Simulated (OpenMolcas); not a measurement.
# Multiconfigurational calculation: Rn³⁺ (part 2 of 2)

The same run, continued: Rn³⁺. Method: state-averaged RASSCF, active space 5 electrons in the shells 6s 6p 6d; RAS3 6d with at most 2 electrons, basis ANO-RCC, DKH2 scalar Hamiltonian, spin-orbit coupling by RASSI with atomic mean-field integrals (OpenMolcas).

### The program's output (extracts), continued
```
++ Dipole transition strengths (spin-free states):
   -----------------------------------------------
     for osc. strength at least  1.00000000E+00

  ( Max oscillator strength is only    2.3043846052619066E-003 )
--
Eigenvalues of complex Hamiltonian:
   -----------------------------------
  (Shifted by EMIN (a.u.) =     -23531.2076385624)

 SO State       Relative EMIN(au)   Rel lowest level(eV)    D:o, cm**(-1)     J-value

     1            -0.0743118286        0.0000000000              0.0000         1.0
     2            -0.0743118286        0.0000000000              0.0000         1.0
     3            -0.0743118254        0.0000000881              0.0007         1.3
     4            -0.0743118254        0.0000000881              0.0007         1.3
     5             0.0460953035        3.2764449806          26426.3109         1.0
     6             0.0460953035        3.2764449806          26426.3109         1.0
     7             0.0460953058        3.2764450418          26426.3114         1.3
     8             0.0460953058        3.2764450418          26426.3114         1.3
     9             0.0869890618        4.3892208323          35401.4535         2.3
    10             0.0869890618        4.3892208323          35401.4535         2.3
    11             0.0869890618        4.3892208323          35401.4535         2.1
    12             0.0869890618        4.3892208323          35401.4535         1.3
    13             0.0869890618        4.3892208323          35401.4535         2.1
    14             0.0869890618        4.3892208323          35401.4535         1.3
    15             0.1348343943        5.6911586553          45902.2902         0.4
    16             0.1348343943        5.6911586553          45902.2902         0.4
    17             0.2491550500        8.8019821726          70992.7739         1.3
    18             0.2491550500        8.8019821726          70992.7739         1.3
    19             0.2491550555        8.8019823218          70992.7752         1.0
    20             0.2491550555        8.8019823218          70992.7752         1.0
    21             0.4778206394       15.0242898459         121179.0699         1.7
    22             0.4778206394       15.0242898459         121179.0699         1.7
    23             0.4778206396       15.0242898520         121179.0699         1.9
    24             0.4778206396       15.0242898520         121179.0699         1.9
    25             0.4778206401       15.0242898643         121179.0700         2.3
    26             0.4778206401       15.0242898643         121179.0700         2.3
    27             0.5391410396       16.6929029412         134637.3421         1.3
    28             0.5391410396       16.6929029412         134637.3421         1.3
    29             0.5391410420       16.6929030055         134637.3426         1.0
    30             0.5391410420       16.6929030055         134637.3426         1.0
    31             0.5946255095       18.2027122828         146814.7757         1.3
    32             0.5946255095       18.2027122828         146814.7757         1.3
    33             0.5946255122       18.2027123553         146814.7763         1.0
    34             0.5946255122       18.2027123553         146814.7763         1.0
    35             0.6145277265       18.7442791951         151182.8074         0.4
    36             0.6145277265       18.7442791951         151182.8074         0.4
    37             0.6564871260       19.8860526237         160391.8312         2.3
    38             0.6564871260       19.8860526237         160391.8312         2.3
    39             0.6564871297       19.8860527227         160391.8320         1.9
    40             0.6564871297       19.8860527227         160391.8320         1.9
    41             0.6564871315       19.8860527720         160391.8324         1.7
Weights of the five most important spin-orbit-free states for each spin-orbit state.

 SO State  Total energy (au)           Spin-free states, spin, and weights
 -------------------------------------------------------------------------------------------------------
    1        -0.074312       1 1.5  0.5472    9 0.5  0.2048    3 0.5  0.0579    7 0.5  0.0513    8 0.5  0.0511
    2        -0.074312       1 1.5  0.5472    9 0.5  0.2048    3 0.5  0.0579    7 0.5  0.0513    8 0.5  0.0511
    3        -0.074312       1 1.5  0.5472    8 0.5  0.1537    7 0.5  0.1535    6 0.5  0.0581    5 0.5  0.0577
    4        -0.074312       1 1.5  0.5472    8 0.5  0.1537    7 0.5  0.1535    6 0.5  0.0581    5 0.5  0.0577
    5         0.046095       1 1.5  0.3557    3 0.5  0.2256    2 0.5  0.1701    4 0.5  0.1691    9 0.5  0.0513
    6         0.046095       1 1.5  0.3557    3 0.5  0.2256    2 0.5  0.1701    4 0.5  0.1691    9 0.5  0.0513
    7         0.046095       1 1.5  0.3557    6 0.5  0.2266    5 0.5  0.2247    4 0.5  0.0579    2 0.5  0.0569
    8         0.046095       1 1.5  0.3557    6 0.5  0.2266    5 0.5  0.2247    4 0.5  0.0579    2 0.5  0.0569
    9         0.086989       6 0.5  0.5699    5 0.5  0.3215    4 0.5  0.0731    3 0.5  0.0184    2 0.5  0.0171
   10         0.086989       6 0.5  0.5699    5 0.5  0.3214    4 0.5  0.0731    3 0.5  0.0184    2 0.5  0.0171
   11         0.086989       4 0.5  0.5152    5 0.5  0.2538    3 0.5  0.1164    2 0.5  0.1096    6 0.5  0.0050
   12         0.086989       2 0.5  0.4733    3 0.5  0.4652    6 0.5  0.0252    5 0.5  0.0247    4 0.5  0.0117
```

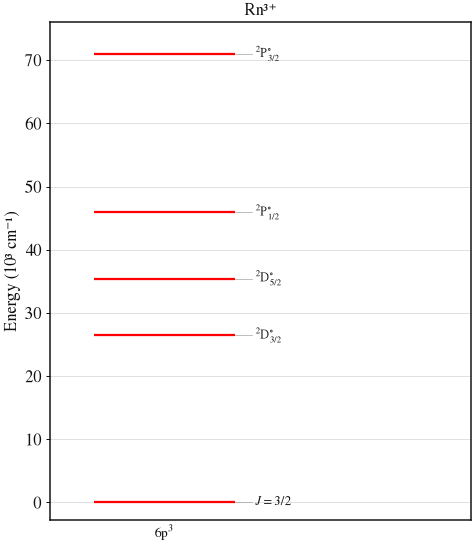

*Level diagram of Rn³⁺.*

The lowest level is 6p³ J = 3/2 (odd, mixed, level 1). The first excited level, 6p³ ²D°₃/₂, lies at 26,400 cm⁻¹. All levels drawn have odd parity, so no electric dipole line joins them. The leading LS term holds 75 % of a level on average, 55 % of the ground level. The ground level has g = 1.622. Spin-orbit coupling puts the ground level 16,300 cm⁻¹ below the lowest spin-free term.

| Configuration | Level | E (cm⁻¹) |
| --- | --- | --- |
| 6p³ | J = 3/2 (odd, mixed) | 0 |
| 6p³ | ²D°₃/₂ | 26,430 |
| 6p³ | ²D°₅/₂ | 35,400 |
| 6p³ | ²P°₁/₂ | 45,900 |
| 6p³ | ²P°₃/₂ | 70,990 |

Outcome of the run: converged.

A run of the OpenMolcas calculation behind this took 2.5 min on one thread of AMD EPYC 7R13 (Zen 3). Launch command: `OMP_NUM_THREADS=1 MOLCAS_MEM=2252 MOLCAS_PROJECT=a pymolcas a.inp > a.log`. The host was shared with other jobs, which can slow a run.
